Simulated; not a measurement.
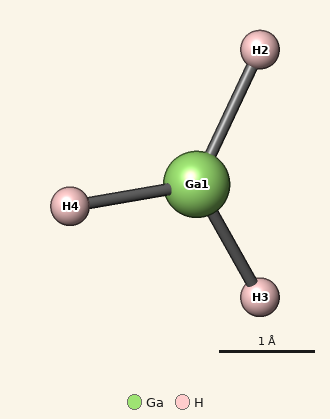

Figure 1. The structure as given in the input (ball-and-stick view, seen at a tilt; atoms are numbered from 1 in the order of the input). Sticks mark near contacts. Bond lengths as drawn: Ga–H 1.57 Å.

**Run report: GaH$_{3}$, nudged elastic band**

GaH$_{3}$, computed with RKS PBE0/def2-TZVP.

One setting was made poor on purpose. It belongs to a series of runs on one base structure; here: band between the two ends. Figures and captions count atoms from 1; the log counts them from 0 in places.

Input:
```yaml
crystal:
  periodic: [false, false, false]
  atoms:
    - { symbol: Ga, position_ang: [0.394403, 0.0, 0.227732] }
    - { symbol: H, position_ang: [0.395026, 0.0, 1.795684] }
    - { symbol: H, position_ang: [1.752638, 0.0, -0.55564] }
    - { symbol: H, position_ang: [-0.963466, 0.0, -0.556277] }
basis:
  gaussian: { orbitals: def2-TZVP }
hamiltonian:
  xc: pbe0
neb:
  order_check: false
  images: 1
  f_tol: 0.03
  max_iterations: 60
  climbing: true
  final_atoms:
    - { symbol: Ga, position_ang: [-1.27935338, 0.0193068, -0.74638919] }
    - { symbol: H, position_ang: [2.61513908, -0.00643404, 1.94616263] }
    - { symbol: H, position_ang: [2.98051245, -0.00643404, 1.29571269] }
    - { symbol: H, position_ang: [-2.73769715, -0.00643873, -1.58398712] }
  initial_path:
    images:
      - { positions_ang: [[0.394403, 0.0, 0.227732], [0.395026, 0.0, 1.795684], [1.752638, 0.0, -0.55564], [-0.963466, 0.0, -0.556277]] }
      - { positions_ang: [[1.27e-06, 0.0, -2.01e-06], [1.21659553, 0.0, 1.28560342], [1.72159943, 0.0, 0.41090567], [-1.35959523, 0.0, -0.78500808]] }
      - { positions_ang: [[-1.27935338, 0.0193068, -0.74638919], [2.61513908, -0.00643404, 1.94616263], [2.98051245, -0.00643404, 1.29571269], [-2.73769715, -0.00643873, -1.58398712]] }
```

Command:
```bash
dft run input.yaml --threads 1 --pin off --max-ram 2048MiB --backend cpu --events-out ev --progress --plain --runs-dir out
```

What the program printed:
```
Engine: dft, aarch64-unknown-linux-gnu
Functional definition: PBE0
  parameter a = 0.25
  parameter kappa = 0.804
  parameter beta = 0.06672455060314922
  exchange = (1 - a)*pbe_x(kappa = kappa, mu = beta*pi^2/3) + a*exact_x
  correlation = pbe_c(beta = beta)
545 factors; their error is unknown
mean field evaluation 1: about -52418.1742 eV, gradient 2.2e1 eV
mean field evaluation 2: about -52418.2332 eV, gradient 2.7e1 eV
mean field evaluation 4: about -52418.7499 eV, gradient 2.2e-1 eV
mean field evaluation 8: about -52418.9380 eV, gradient 8.9e-2 eV
mean field -52418.93796644 eV, -1926.3604394344 hartree, gradient 3.7e-5 eV, S^2 0.000000; 0 other end points of the search recorded, 0 dependent functions left out
the calculation of the forces begins
reference -52418.93799325 eV, -1926.3604404195 hartree; 17, 17 occupied and 49, 49 virtual orbitals, 545 factors
545 factors; their error is unknown
mean field evaluation 16: about -52417.4445 eV, gradient 1.9e1 eV
mean field -52418.01190857 eV, -1926.3264074353 hartree, gradient 1.7e-5 eV, S^2 0.000000; 0 other end points of the search recorded, 0 dependent functions left out
the calculation of the forces begins
reference -52418.01193854 eV, -1926.3264085367 hartree; 17, 17 occupied and 49, 49 virtual orbitals, 545 factors
NEB end point (image 0): max|allowed force component| = 8.026e-3 eV/Å (the criterion of neb.relax_end_points is 1.000e-2)
NEB end point (image 2): max|allowed force component| = 1.451e-3 eV/Å (the criterion of neb.relax_end_points is 1.000e-2)
545 factors; their error is unknown
mean field evaluation 32: about -52414.4729 eV, gradient 4.5e-2 eV
mean field -52414.65887493 eV, -1926.2031857218 hartree, gradient 3.0e-5 eV, S^2 0.000000; 0 other end points of the search recorded, 0 dependent functions left out
the calculation of the forces begins
reference -52414.65889842 eV, -1926.2031865852 hartree; 17, 17 occupied and 49, 49 virtual orbitals, 545 factors
NEB iter   1: max|band force component| = 4.277e0 eV/Å  barrier→ = 4.2791 eV  barrier← = 3.3530 eV  Δτ_max = 0.1916 Å  (70 SCF iters)
these checks for a lower state are left out or cut short: starts, cluster_reference, orbital_swaps, neighbouring_geometries, increment
545 factors; their error is unknown
mean field -52415.42362580 eV, -1926.2312897978 hartree, gradient 8.8e-6 eV, S^2 0.000000; 0 other end points of the search recorded, 0 dependent functions left out
the calculation of the forces begins
reference -52415.42364976 eV, -1926.2312906784 hartree; 17, 17 occupied and 49, 49 virtual orbitals, 545 factors
NEB iter   2: max|band force component| = 4.551e0 eV/Å  barrier→ = 3.5143 eV  barrier← = 2.5883 eV  Δτ_max = 0.1153 Å  (49 SCF iters)
[... from here on the SCF iterations and repeated set-up lines of each step are left out, up to the last step ...]
NEB iter   3: max|band force component| = 1.864e0 eV/Å  barrier→ = 2.7179 eV  barrier← = 1.7918 eV  Δτ_max = 0.0574 Å  (26 SCF iters)
NEB iter   4: max|band force component| = 1.579e0 eV/Å  barrier→ = 2.3309 eV  barrier← = 1.4048 eV  Δτ_max = 0.0577 Å  (27 SCF iters)
NEB iter   5: max|band force component| = 1.365e0 eV/Å  barrier→ = 2.0253 eV  barrier← = 1.0992 eV  Δτ_max = 0.0565 Å  (27 SCF iters)
NEB iter   6: max|band force component| = 9.548e-1 eV/Å  barrier→ = 1.7760 eV  barrier← = 0.8499 eV  Δτ_max = 0.1171 Å  (26 SCF iters)
NEB iter   7: max|band force component| = 5.882e-1 eV/Å  barrier→ = 1.5415 eV  barrier← = 0.6154 eV  Δτ_max = 0.1147 Å  (26 SCF iters)
NEB iter   8: max|band force component| = 5.937e-1 eV/Å  barrier→ = 1.4659 eV  barrier← = 0.5399 eV  Δτ_max = 0.1145 Å  (26 SCF iters)
NEB iter   9: max|band force component| = 7.223e-1 eV/Å  barrier→ = 1.3644 eV  barrier← = 0.4383 eV  Δτ_max = 0.1143 Å  (25 SCF iters)
NEB iter  10: max|band force component| = 7.278e-1 eV/Å  barrier→ = 1.2531 eV  barrier← = 0.3271 eV  Δτ_max = 0.1143 Å  (26 SCF iters)
NEB iter  11: max|band force component| = 6.381e-1 eV/Å  barrier→ = 1.1480 eV  barrier← = 0.2220 eV  Δτ_max = 0.1950 Å  (27 SCF iters)
NEB iter  12: max|band force component| = 3.715e-1 eV/Å  barrier→ = 1.0118 eV  barrier← = 0.0857 eV  CI = image 1  Δτ_max = 0.1016 Å  (31 SCF iters)
NEB iter  13: max|band force component| = 2.161e-1 eV/Å  barrier→ = 0.9671 eV  barrier← = 0.0410 eV  CI = image 1  Δτ_max = 0.0517 Å  (26 SCF iters)
NEB iter  14: max|band force component| = 1.615e-1 eV/Å  barrier→ = 0.9497 eV  barrier← = 0.0236 eV  CI = image 1  Δτ_max = 0.0519 Å  (26 SCF iters)
NEB iter  15: max|band force component| = 1.196e-1 eV/Å  barrier→ = 0.9368 eV  barrier← = 0.0108 eV  CI = image 1  Δτ_max = 0.0518 Å  (26 SCF iters)
NEB iter  16: max|band force component| = 1.445e-1 eV/Å  barrier→ = 0.9411 eV  barrier← = 0.0151 eV  CI = image 1  Δτ_max = 0.0260 Å  (27 SCF iters)
NEB iter  17: max|band force component| = 1.496e-1 eV/Å  barrier→ = 0.9380 eV  barrier← = 0.0119 eV  CI = image 1  Δτ_max = 0.0520 Å  (27 SCF iters)
NEB iter  18: max|band force component| = 1.109e-1 eV/Å  barrier→ = 0.9313 eV  barrier← = 0.0052 eV  CI = image 1  Δτ_max = 0.1040 Å  (27 SCF iters)
NEB iter  19: max|band force component| = 5.070e-2 eV/Å  barrier→ = 0.9237 eV  barrier← = -0.0023 eV  CI = image 1  Δτ_max = 0.1145 Å  (27 SCF iters)
NEB iter  20: max|band force component| = 4.223e-2 eV/Å  barrier→ = 0.9204 eV  barrier← = -0.0056 eV  CI = image 1  Δτ_max = 0.0556 Å  (27 SCF iters)
NEB iter  21: max|band force component| = 4.456e-2 eV/Å  barrier→ = 0.9200 eV  barrier← = -0.0061 eV  CI = image 1  Δτ_max = 0.0229 Å  (27 SCF iters)
NEB iter  22: max|band force component| = 1.263e-1 eV/Å  barrier→ = 0.9192 eV  barrier← = -0.0069 eV  CI = image 1  Δτ_max = 0.0114 Å  (27 SCF iters)
NEB iter  23: max|band force component| = 1.267e-1 eV/Å  barrier→ = 0.9192 eV  barrier← = -0.0068 eV  CI = image 1  Δτ_max = 0.0229 Å  (22 SCF iters)
NEB iter  24: max|band force component| = 1.145e-1 eV/Å  barrier→ = 0.9192 eV  barrier← = -0.0068 eV  CI = image 1  Δτ_max = 0.0457 Å  (27 SCF iters)
NEB iter  25: max|band force component| = 9.161e-2 eV/Å  barrier→ = 0.9191 eV  barrier← = -0.0069 eV  CI = image 1  Δτ_max = 0.0905 Å  (27 SCF iters)
NEB iter  26: max|band force component| = 3.484e-2 eV/Å  barrier→ = 0.9182 eV  barrier← = -0.0079 eV  CI = image 1  Δτ_max = 0.1165 Å  (27 SCF iters)
NEB iter  27: max|band force component| = 4.774e-2 eV/Å  barrier→ = 0.9162 eV  barrier← = -0.0098 eV  CI = image 1  Δτ_max = 0.0587 Å  (25 SCF iters)
NEB iter  28: max|band force component| = 1.974e-2 eV/Å  barrier→ = 0.9155 eV  barrier← = -0.0106 eV  CI = image 1  Δτ_max = 0.0589 Å  (27 SCF iters)
NEB iter  29: max|band force component| = 2.980e-2 eV/Å  barrier→ = 0.9155 eV  barrier← = -0.0106 eV  CI = image 1  Δτ_max = 0.0296 Å  (26 SCF iters)
NEB iter  30: max|band force component| = 3.092e-2 eV/Å  barrier→ = 0.9156 eV  barrier← = -0.0105 eV  CI = image 1  Δτ_max = 0.0148 Å  (27 SCF iters)
these checks for a lower state are left out or cut short: starts, cluster_reference, orbital_swaps, neighbouring_geometries, increment
545 factors; their error is unknown
mean field -52418.02244220 eV, -1926.3267945393 hartree, gradient 7.7e-6 eV, S^2 0.000000; 0 other end points of the search recorded, 0 dependent functions left out
the calculation of the forces begins
reference -52418.02247000 eV, -1926.3267955607 hartree; 17, 17 occupied and 49, 49 virtual orbitals, 545 factors
545 factors; their error is unknown
mean field evaluation 256: about -52418.0224 eV, gradient 7.8e-6 eV
mean field -52418.02244220 eV, -1926.3267945393 hartree, gradient 7.8e-6 eV, S^2 0.000000; 1 other end points of the search recorded, 0 dependent functions left out
the calculation of the forces begins
reference -52418.02247000 eV, -1926.3267955607 hartree; 17, 17 occupied and 49, 49 virtual orbitals, 545 factors
NEB iter  31: max|band force component| = 7.085e-3 eV/Å  barrier→ = 0.9155 eV  barrier← = -0.0105 eV  CI = image 1  Δτ_max = 0.0000 Å  (49 SCF iters)
```

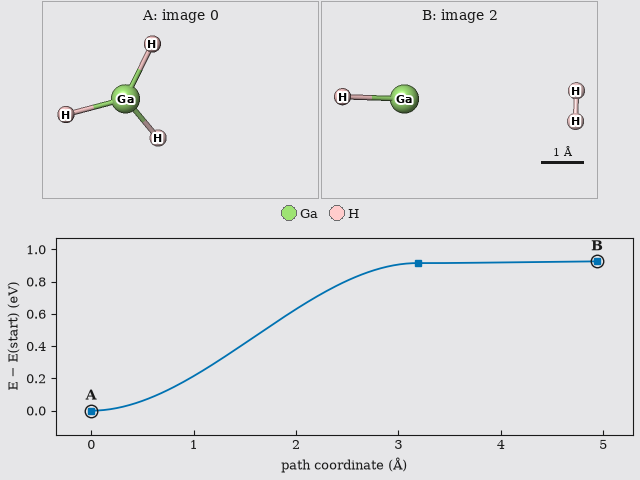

Figure 2. Images of the last band (counted from 0; ball-and-stick, seen at a tilt) above the energy along the path; the line is a cubic interpolation that uses the forces. No image lies above both ends; the end is 0.926 eV above the start. The path is 4.94 Å long. The band converged in 31 iterations.

```
Total energy: -52418.02247000 eV, -1926.3267955607 hartree
Atom 0 at    -0.658607     0.659452    -1.055975 Å, force    -0.000078     0.000630    -0.000080 eV/Å
Atom 1 at     2.185193    -0.435472     1.679533 Å, force    -0.001615     0.006856    -0.006599 eV/Å
Atom 2 at     2.082930     0.063890     1.133093 Å, force    -0.000481    -0.007238     0.005572 eV/Å
Atom 3 at    -2.030914    -0.287870    -0.845152 Å, force     0.002174    -0.000248     0.001108 eV/Å
Dipole moment:     0.061980     0.043795    -0.010917 e Å
this run last wrote the band of iteration 31 to [file]; this run last wrote the band within `neb.f_tol` of iteration 29 to [file]
```

The last band as extended XYZ (Å, eV, eV/Å):
```
4
Properties=species:S:1:pos:R:3:forces:R:3 image=0 energy=-52418.93797
Ga    0.3944    0.0000    0.2277    0.0014   0.0000   0.0008
H     0.3950    0.0000    1.7957   -0.0014   0.0000   0.0080
H     1.7526    0.0000   -0.5556    0.0062   0.0000  -0.0053
H    -0.9635    0.0000   -0.5563   -0.0062   0.0000  -0.0036
4
Properties=species:S:1:pos:R:3:forces:R:3 image=1 energy=-52418.02244
Ga   -0.6586    0.6595   -1.0560   -0.0001   0.0006  -0.0001
H     2.1852   -0.4355    1.6795   -0.0016   0.0069  -0.0066
H     2.0829    0.0639    1.1331   -0.0005  -0.0072   0.0056
H    -2.0309   -0.2879   -0.8452    0.0022  -0.0002   0.0011
4
Properties=species:S:1:pos:R:3:forces:R:3 image=2 energy=-52418.01191
Ga   -1.2794    0.0193   -0.7464   -0.0015   0.0000  -0.0010
H     2.6151   -0.0064    1.9462    0.0007   0.0000  -0.0001
H     2.9805   -0.0064    1.2957   -0.0004   0.0000   0.0004
H    -2.7377   -0.0064   -1.5840    0.0012   0.0000   0.0008
```

Results in brief:

| quantity | value |
| --- | --- |
| outcome | converged |
| highest image above the start | 0.915 eV |
| highest image above the end | −0.011 eV |
| hardware | 1 thread of Arm Neoverse V2, 24 GiB of memory available, shared host |
| wall time | 25 s |
| peak memory | 0.11 GiB |

A deliberately poor setting: few images. Whether the highest image is a saddle point, and of what order, was not checked.
